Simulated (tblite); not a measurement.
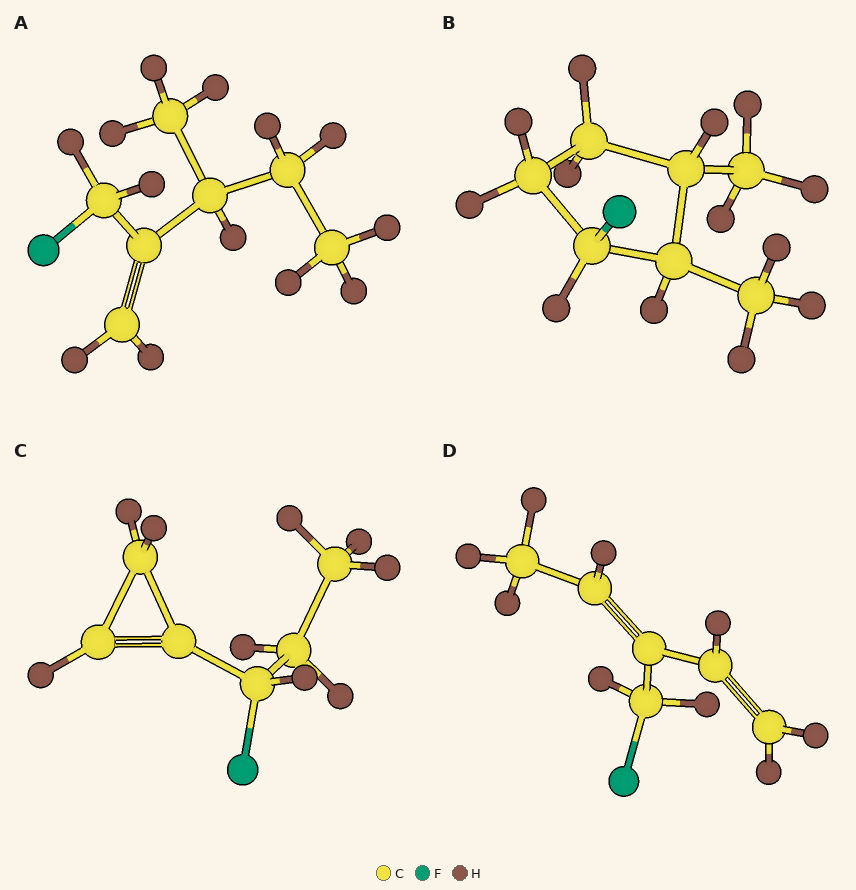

Figure made from data computed with tblite.

Question: Match each picture to its SMILES.
(1) C=C/C(=C/C)CF
(2) C[C@@H]1[C@@H](C)CC[C@@H]1F
(3) CC[C@H](F)C1=CC1
(4) C=C(CF)[C@@H](C)CC

Answer: A is (4), B is (2), C is (3), D is (1).

Time and hardware: 4 timed runs behind this (inputs of 16 to 21 atoms) needed 0.31 to 0.57 s of wall time each, on one thread of Arm Neoverse V2. The hosts were shared with other jobs.
